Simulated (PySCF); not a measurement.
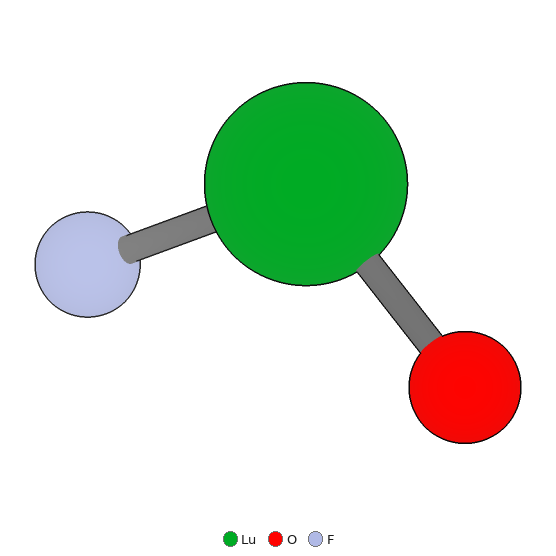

The picture shows a molecular structure as a ball-and-stick model.

The species is neutral and a spin singlet. The geometry was computed by an optimisation with B3LYP/def2-SVP with core potentials.

Question: What is the molecular formula?

Answer: LuOF, 3 atoms: 1 lutetium, 1 oxygen and 1 fluorine.

Question: How many bonds of each kind are drawn?

Answer: 1 Lu–O, 1 F–Lu. Sticks follow a distance rule.

Question: Give the symmetry (Schoenflies symbol).

Answer: Cs.

The search tried a few shapes and spins; others may lie lower.

Time and hardware: the calculation behind this (3 atoms in its input) needed 31 s of wall time on 4 threads (processor not recorded).
